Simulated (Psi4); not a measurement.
# NH2 (SMILES [NH2]): UHF/def2-TZVPPD

Aim: the vertical ionisation energy of NH2 at UHF/def2-TZVPPD, from 2 runs. 

The calculation is run with Psi4 1.11.

**1. Starting point**

NH2 has 3 atoms, charge 0, and is taken as a doublet. As SMILES, `[NH2]`. The coordinates come from a PBE0-D4/def2-TZVP relaxation.

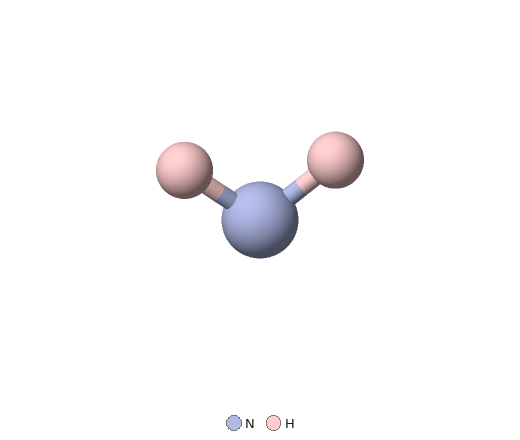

Viewed from a chosen angle; nitrogen light blue, hydrogen pink.

**2. A single-point energy at UHF/def2-TZVPPD**

input.json

```json
{
  "schema_name": "qcschema_input",
  "schema_version": 1,
  "molecule": {
    "schema_name": "qcschema_molecule",
    "schema_version": 2,
    "symbols": ["N", "H", "H"],
    "geometry": [0.63700778, -0.37796412, 0.31403469, 0.24708169, 1.52296808, 0.30127904, -0.88408947, -1.14498506, -0.61529483],
    "molecular_charge": 0,
    "molecular_multiplicity": 2,
    "fix_symmetry": "c1"
  },
  "driver": "energy",
  "model": {
    "method": "hf",
    "basis": "def2-TZVPPD"
  },
  "keywords": {
    "reference": "uhf",
    "puream": true,
    "e_convergence": 1e-09,
    "d_convergence": 1e-08,
    "scf_type": "pk",
    "maxiter": 100
  }
}
```

On the command line:

```
$ psi4 --qcschema input.json -n 1 --memory 2200MB
```

stdout:

```text
[...]
  Running in c1 symmetry.
[...]
  Nuclear repulsion =    7.543471866975348
[...]
  Multiplicity = 2
[...]
  Nalpha       = 5
  Nbeta        = 4
[...]
    Number of basis functions: 71
[...]
   @UHF iter   1:   -55.55233423257697   -7.07889e-01   3.70210e-03 DIIS/ADIIS
[...]
   @UHF iter  12:   -55.58940236172768   -1.67688e-12   3.12326e-09 DIIS
[...]
   @S^2 Observed:                7.596503499E-01
[...]
    Orbital Energies [Eh]
    ---------------------
    Alpha Occupied:
       1A    -15.596370     2A     -1.164206     3A     -0.645745
       4A     -0.515921     5A     -0.507551
    Alpha Virtual:
       6A      0.084000     7A      0.163157     8A      0.195742
       9A      0.202854    10A      0.237551    11A      0.255675
      12A      0.258302    13A      0.323439    14A      0.391076
      15A      0.399585    16A      0.410466    17A      0.459230
      18A      0.539762    19A      0.548338    20A      0.694890
      21A      0.708135    22A      0.743263    23A      0.768432
      24A      0.847848    25A      0.927993    26A      1.058288
[...]
  @UHF Final Energy:   -55.58940236172768
   => Energetics <=
    Nuclear Repulsion Energy =              7.5434718669753478
    One-Electron Energy =                 -90.1438932848743377
    Two-Electron Energy =                  27.0110190561713033
    Total Energy =                        -55.5894023617276787
  UHF NO Occupations:
  HONO-2 :    3  A 1.9990073
  HONO-1 :    4  A 1.9968744
[...]
 Multipole Moments:
 ------------------------------------------------------------------------------------
     Multipole            Electronic (a.u.)      Nuclear  (a.u.)        Total (a.u.)
 ------------------------------------------------------------------------------------
 L = 1.  Multiply by 2.5417464519 to convert [e a0] to [Debye]
 Dipole X            :          0.2692036           -0.9230241           -0.6538205
 Dipole Y            :         -0.1440831            0.4940110            0.3499279
 Dipole Z            :         -0.0000000            0.0000000           -0.0000000
 Magnitude           :                                                    0.7415732
[...]
```

The result, in JSON:

```text
{
 "driver": "energy",
 "model": {
  "method": "hf",
  "basis": "def2-TZVPPD"
 },
 "success": true,
 "return_result": -55.58940236172768,
 "properties": {
  "calcinfo_nbasis": 71,
  "calcinfo_nmo": 71,
  "calcinfo_nalpha": 5,
  "calcinfo_nbeta": 4,
  "calcinfo_natom": 3,
  "nuclear_repulsion_energy": 7.543471866975348,
  "return_energy": -55.58940236172768,
  "scf_one_electron_energy": -90.14389328487434,
  "scf_two_electron_energy": 27.011019056171303,
  "scf_dipole_moment": [-0.6538205484758484, 0.3499279408339617, -1.815698645391434e-08],
  "scf_total_energy": -55.58940236172768,
  "scf_iterations": 12
 }
}
```

It took 6 s on 1 thread of Intel Xeon at 2.50GHz (Skylake/Cascade Lake), shared host; peak memory 0.24 GiB.

**3. The singlet cation: energy and forces at HF/def2-TZVPPD**

h2n.xyz

```xyz
3
H2N
N      0.337090    -0.200010     0.166180
H      0.130750     0.805920     0.159430
H     -0.467840    -0.605900    -0.325600
```

calc.py

```python
import psi4

psi4.set_memory('2200 MB')
psi4.set_num_threads(1)
psi4.core.set_output_file('h2n.out', False)

with open('h2n.xyz') as f:
    atoms = ''.join(f.readlines()[2:])
m = psi4.geometry('1 1\n' + atoms + 'symmetry c1\nno_reorient\nno_com')

psi4.set_options({
    'puream': True,
    'e_convergence': 1e-09,
    'd_convergence': 1e-08,
    'scf_type': 'pk',
})

e, wfn = psi4.gradient('scf/def2-TZVPPD', molecule=m, return_wfn=True)
psi4.oeprop(wfn, 'MULLIKEN_CHARGES', 'WIBERG_LOWDIN_INDICES', 'LOWDIN_CHARGES', title='SCF')
print('gradient / Eh bohr^-1')
print(e.np.round(6))
print(f'energy = {wfn.energy():.10f} Eh')
for k, v in sorted(psi4.core.scalar_variables().items()):
    print(f'{k:45s} {v:18.10f}')
```

On the command line:

```
$ python calc.py
```

h2n.out:

```text
[...]
  Running in c1 symmetry.
[...]
  Nuclear repulsion =    7.543471872528530
[...]
  Multiplicity = 1
[...]
  Nalpha       = 4
  Nbeta        = 4
[...]
    Number of basis functions: 71
[...]
   @RHF iter   1:   -55.11041863747989   -2.65973e-01   3.73761e-03 DIIS/ADIIS
[...]
   @RHF iter   9:   -55.15602119382115   -3.97904e-12   3.22212e-09 DIIS
[...]
    Orbital Energies [Eh]
    ---------------------
    Doubly Occupied:
       1A    -16.108430     2A     -1.546819     3A     -1.078746
       4A     -0.938777
[...]
  @RHF Final Energy:   -55.15602119382115
   => Energetics <=
    Nuclear Repulsion Energy =              7.5434718725285297
    One-Electron Energy =                 -86.0534409341241826
    Two-Electron Energy =                  23.3539478677745080
    Total Energy =                        -55.1560211938211467
[...]
 Multipole Moments:
 ------------------------------------------------------------------------------------
     Multipole            Electronic (a.u.)      Nuclear  (a.u.)        Total (a.u.)
 ------------------------------------------------------------------------------------
 L = 1.  Multiply by 2.5417464519 to convert [e a0] to [Debye]
 Dipole X            :         -4.0342612            3.8220467           -0.2122145
 Dipole Y            :          2.3936901           -2.2677658            0.1259243
 Dipole Z            :         -1.9888371            1.8842270           -0.1046100
 Magnitude           :                                                    0.2680209
[...]
  -Total Gradient:
     Atom            X                  Y                   Z
    ------   -----------------  -----------------  -----------------
       1        0.006038089081    -0.003586293451     0.002976209528
       2       -0.006911536703    -0.007384565025    -0.004641818840
       3        0.000873447623     0.010970858476     0.001665609313
[...]
  Mulliken Charges: (a.u.)
   Center  Symbol    Alpha    Beta     Spin     Total
       1     N     3.30901  3.30901  0.00000  0.38198
       2     H     0.34549  0.34549  0.00000  0.30901
       3     H     0.34550  0.34550  0.00000  0.30901
   Total alpha =  4.00000, Total beta =  4.00000, Total charge =  1.00000
  Lowdin Charges: (a.u.)
   Center  Symbol    Alpha    Beta     Spin     Total
       1     N     2.99457  2.99457  0.00000  1.01086
       2     H     0.50271  0.50271  0.00000 -0.00543
       3     H     0.50272  0.50272  0.00000 -0.00543
[...]
```

On the terminal:

```text
gradient / Eh bohr^-1
[[ 0.006038 -0.003586  0.002976]
 [-0.006912 -0.007385 -0.004642]
 [ 0.000873  0.010971  0.001666]]
energy = -55.1560211938 Eh
CURRENT ENERGY                                    -55.1560211938
CURRENT REFERENCE ENERGY                          -55.1560211938
DD SOLVATION ENERGY                                 0.0000000000
HF KINETIC ENERGY                                  55.1659558882
HF POTENTIAL ENERGY                              -110.3219770820
HF TOTAL ENERGY                                   -55.1560211938
HF VIRIAL RATIO                                     1.9998199126
NUCLEAR REPULSION ENERGY                            7.5434718725
ONE-ELECTRON ENERGY                               -86.0534409341
PCM POLARIZATION ENERGY                             0.0000000000
PE ENERGY                                           0.0000000000
SCF ITERATION ENERGY                              -55.1560211938
SCF ITERATIONS                                      9.0000000000
SCF TOTAL ENERGY                                  -55.1560211938
TWO-ELECTRON ENERGY                                23.3539478678
```

Run time: 7.2 s. Hardware: 1 thread of Intel Xeon at 2.50GHz (Skylake/Cascade Lake), shared host; peak memory 0.24 GiB.

**4. Results**

Level: UHF/def2-TZVPPD.

| quantity | value |
| --- | --- |
| doublet NH2: total energy | -55.58940 Eh |
| doublet NH2: dipole moment | 1.88 D |
| doublet NH2: HOMO energy (highest over α and β) | -12.60 eV |
| doublet NH2: LUMO energy (lowest over α and β) | 2.29 eV |
| doublet NH2: ⟨S²⟩ | 0.760 |
| singlet cation: total energy | -55.15602 Eh |
| singlet cation: HOMO energy | -25.55 eV |
| singlet cation: LUMO energy | -9.98 eV |
| singlet cation: HOMO–LUMO gap | 15.57 eV |
| singlet cation: largest force on an atom | 0.572 eV/Å |
| vertical ionisation energy (to the singlet cation) | 11.793 eV |

What this shows: Removing an electron at fixed nuclei costs 11.79 eV (272 kcal/mol). Only the singlet of the ionised species was computed; a triplet could lie lower.
